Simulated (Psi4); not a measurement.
**M06-L/def2-SVP run of C5H10 (3-methyl-1-butene)**

What is the vertical singlet–triplet gap of C5H10 (3-methyl-1-butene) at M06-L/def2-SVP? 

The calculation is run with Psi4 1.11.

2 further runs of the same task are left out: 2 set aside as unsound or not needed.

### Step 1. Starting point

C5H10 has 15 atoms, charge 0, and is taken as a singlet. As SMILES, `C=CC(C)C`. The shape is that of a PBE0-D4/def2-TZVP optimisation. This is one conformer, not always the lowest.

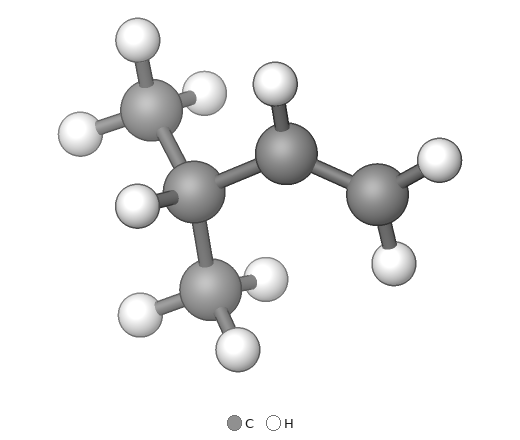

Viewed from a chosen angle; carbon grey, hydrogen white.

### Step 2. A single-point energy at M06-L/def2-SVP

job.dat reads:

```
memory 1600 MB

molecule {
  0 1
  C
  C 1 R2
  C 2 R3 1 A3
  C 3 R4 2 A4 1 D4
  C 3 R5 2 A5 1 D5
  H 1 R6 2 A6 3 D6
  H 1 R7 6 A7 2 D7
  H 2 R8 1 A8 6 D8
  H 3 R9 2 A9 8 D9
  H 4 R10 3 A10 9 D10
  H 4 R11 10 A11 3 D11
  H 4 R12 10 A12 11 D12
  H 5 R13 3 A13 9 D13
  H 5 R14 13 A14 3 D14
  H 5 R15 13 A15 14 D15

  R2 = 1.325773
  R3 = 1.498705
  A3 = 126.96948
  R4 = 1.527988
  A4 = 109.86986
  D4 = -123.86911
  R5 = 1.518258
  A5 = 113.92658
  D5 = 1.5689
  R6 = 1.083727
  A6 = 121.05766
  D6 = 179.38771
  R7 = 1.084364
  A7 = 116.70918
  D7 = -179.92819
  R8 = 1.089404
  A8 = 118.40206
  D8 = 0.29904
  R9 = 1.099829
  A9 = 106.51623
  D9 = -60.35292
  R10 = 1.092801
  A10 = 111.41608
  D10 = 60.90823
  R11 = 1.092818
  A11 = 107.98549
  D11 = 122.03653
  R12 = 1.093503
  A12 = 107.8053
  D12 = 116.59331
  R13 = 1.092262
  A13 = 111.69842
  D13 = -60.28127
  R14 = 1.093854
  A14 = 107.99399
  D14 = 122.31242
  R15 = 1.09226
  A15 = 107.91851
  D15 = 116.12257
  units angstrom
  symmetry c1
  no_reorient
  no_com
}

set {
  basis                def2-SVP
  puream               true
  e_convergence        1e-09
  d_convergence        1e-08
  scf_type             pk
  dft_radial_points    99
  dft_spherical_points 590
}

e, wfn = energy("m06-l", return_wfn=True)
print_variables()
```

Command:

```sh
$ psi4 -n 1 job.dat job.out
```

job.out:

```text
[...]
  Running in c1 symmetry.
[...]
  Nuclear repulsion =  177.632663793573215
[...]
  Multiplicity = 1
[...]
  Nalpha       = 20
  Nbeta        = 20
[...]
    Number of basis functions: 120
[...]
   @RKS iter   1:  -195.82872997898878   -1.78972e-01   7.83265e-03 DIIS/ADIIS
[...]
   @RKS iter  13:  -196.35782446830063   -1.67688e-12   2.58082e-09 DIIS
[...]
    Orbital Energies [Eh]
    ---------------------
    Doubly Occupied:
       1A    -10.064942     2A    -10.056351     3A    -10.051158
       4A    -10.048635     5A    -10.047223     6A     -0.772849
       7A     -0.690185     8A     -0.641730     9A     -0.570854
      10A     -0.488637    11A     -0.440741    12A     -0.410188
      13A     -0.400732    14A     -0.360608    15A     -0.344995
      16A     -0.341179    17A     -0.313459    18A     -0.301167
      19A     -0.293485    20A     -0.232982
[...]
  @RKS Final Energy:  -196.35782446830063
   => Energetics <=
    Nuclear Repulsion Energy =            177.6326637935732151
    One-Electron Energy =                -613.9941760274413127
    Two-Electron Energy =                 270.8391545383487369
    DFT Exchange-Correlation Energy =     -30.8354667727812597
    Empirical Dispersion Energy =           0.0000000000000000
    VV10 Nonlocal Energy =                  0.0000000000000000
    Total Energy =                       -196.3578244683006346
[...]
 Multipole Moments:
 ------------------------------------------------------------------------------------
     Multipole            Electronic (a.u.)      Nuclear  (a.u.)        Total (a.u.)
 ------------------------------------------------------------------------------------
 L = 1.  Multiply by 2.5417464519 to convert [e a0] to [Debye]
 Dipole X            :          0.9399736           -0.9351037            0.0048699
 Dipole Y            :          1.8516875           -1.9288411           -0.0771536
 Dipole Z            :         -0.8547270            1.0234244            0.1686974
 Magnitude           :                                                    0.1855673
[...]
```

It took 77 s on 1 thread of AMD EPYC 9R45 (Zen 5), shared host; peak memory 0.78 GiB.

### Step 3. The triplet: energy and gradient at UM06-L/def2-SVP

c5h10.py reads:

```python
import psi4

psi4.set_memory(1600000000)
psi4.set_num_threads(1)
psi4.core.set_output_file('psi4.out', False)

molecule = psi4.geometry("""
0 3
C     -1.650600     0.611500     1.131300
C     -0.550400    -0.127700     1.102700
C      0.571800    -0.035700     0.113600
C      0.789600    -1.393500    -0.552500
C      0.391400     1.059600    -0.922200
H     -2.409300     0.455700     1.889300
H     -1.838800     1.396700     0.407500
H     -0.426900    -0.902500     1.858500
H      1.480200     0.189200     0.691400
H      0.944200    -2.181400     0.188800
H      1.663700    -1.370700    -1.208000
H     -0.080500    -1.667700    -1.155400
H      0.280400     2.041400    -0.456600
H     -0.494200     0.875200    -1.537200
H      1.255500     1.099700    -1.589100
units angstrom
symmetry c1
no_reorient
no_com
""")

options = {'basis': 'def2-SVP', 'reference': 'uks', 'puream': True, 'e_convergence': 1e-09, 'd_convergence': 1e-08, 'scf_type': 'pk', 'dft_radial_points': 99, 'dft_spherical_points': 590, 'maxiter': 100}
psi4.set_options(options)

e_tot, wfn = psi4.gradient('m06-l', return_wfn=True)
psi4.oeprop(wfn, 'MULLIKEN_CHARGES', 'DIPOLE', 'MAYER_INDICES')
print('gradient / Eh bohr^-1')
print(e_tot.np.round(6))
print(f'energy = {wfn.energy():.10f} Eh')
```

Command:

```sh
$ python c5h10.py
```

psi4.out:

```text
[...]
  Running in c1 symmetry.
[...]
  Nuclear repulsion =  177.632677160204651
[...]
  Multiplicity = 3
[...]
  Nalpha       = 21
  Nbeta        = 19
[...]
    Number of basis functions: 120
[...]
   @UKS iter   1:  -195.66701617362929   -1.72576e-02   7.74428e-03 ADIIS/DIIS
[...]
   @UKS iter  15:  -196.19149499339724   -9.37916e-13   5.19794e-09 DIIS
[...]
   @S^2 Observed:                2.012179652E+00
[...]
  @UKS Final Energy:  -196.19149499339724
   => Energetics <=
    Nuclear Repulsion Energy =            177.6326771602046506
    One-Electron Energy =                -613.7513414560803540
    Two-Electron Energy =                 270.8316693247698481
    DFT Exchange-Correlation Energy =     -30.9045000222913764
    Empirical Dispersion Energy =           0.0000000000000000
    VV10 Nonlocal Energy =                  0.0000000000000000
    Total Energy =                       -196.1914949933972423
[...]
  -Total Gradient:
     Atom            X                  Y                   Z
    ------   -----------------  -----------------  -----------------
       1        0.160708609259    -0.109783796171    -0.003619527738
       2       -0.166894723651     0.111086029738     0.006743039926
       3        0.012994752545     0.002569636004    -0.003114270426
       4       -0.001676059184    -0.003790219466    -0.002066301675
       5       -0.000994259506     0.003707733090    -0.004241757004
       6        0.005385988554    -0.002182038969    -0.002032393909
       7        0.003770317962    -0.004462744190     0.002349735844
       8       -0.002674312975     0.004149890122    -0.002229459921
       9       -0.009470056825    -0.001374442015    -0.001841426325
      10       -0.000611487496     0.003151521172    -0.002294273571
      11       -0.004737666134     0.001186105036     0.003960265362
      12        0.003258133531     0.001647850936     0.002644617391
[...]
 Multipole Moments:
 ------------------------------------------------------------------------------------
     Multipole            Electronic (a.u.)      Nuclear  (a.u.)        Total (a.u.)
 ------------------------------------------------------------------------------------
 L = 1.  Multiply by 2.5417464519 to convert [e a0] to [Debye]
 Dipole X            :          4.4619228           -4.3745270            0.0873958
 Dipole Y            :         -1.1795168            1.1731420           -0.0063748
 Dipole Z            :         -8.2154742            8.1760891           -0.0393851
 Magnitude           :                                                    0.0960721
[...]
```

The script printed:

```text
gradient / Eh bohr^-1
[[ 1.60709e-01 -1.09784e-01 -3.62000e-03]
 [-1.66895e-01  1.11086e-01  6.74300e-03]
 [ 1.29950e-02  2.57000e-03 -3.11400e-03]
 [-1.67600e-03 -3.79000e-03 -2.06600e-03]
 [-9.94000e-04  3.70800e-03 -4.24200e-03]
 [ 5.38600e-03 -2.18200e-03 -2.03200e-03]
 [ 3.77000e-03 -4.46300e-03  2.35000e-03]
 [-2.67400e-03  4.15000e-03 -2.22900e-03]
 [-9.47000e-03 -1.37400e-03 -1.84100e-03]
 [-6.11000e-04  3.15200e-03 -2.29400e-03]
 [-4.73800e-03  1.18600e-03  3.96000e-03]
 [ 3.25800e-03  1.64800e-03  2.64500e-03]
 [ 4.14000e-04 -4.62800e-03 -6.88000e-04]
 [ 3.27700e-03 -1.61000e-04  3.33700e-03]
 [-2.78000e-03 -1.14100e-03  3.12800e-03]]
energy = -196.1914949934 Eh
```

It took 2.3 min on 1 thread of AMD EPYC 9R45 (Zen 5), shared host; peak memory 0.78 GiB.

### Step 4. Summary of results

Level: M06-L/def2-SVP.

| quantity | value |
| --- | --- |
| singlet: total energy | -196.35782 Eh |
| singlet: dipole moment | 0.47 D |
| singlet: HOMO energy | -6.34 eV |
| singlet: LUMO energy | -0.15 eV |
| singlet: HOMO–LUMO gap | 6.19 eV |
| triplet: total energy | -196.19149 Eh |
| triplet: dipole moment | 0.24 D |
| triplet: HOMO energy (highest over α and β) | -1.77 eV |
| triplet: ⟨S²⟩ | 2.012 |
| triplet: largest force on an atom | 10.315 eV/Å |
| vertical energy of the triplet above the singlet | 4.526 eV |

In words: At this shape the triplet lies 4.53 eV (437 kJ/mol) above the singlet.
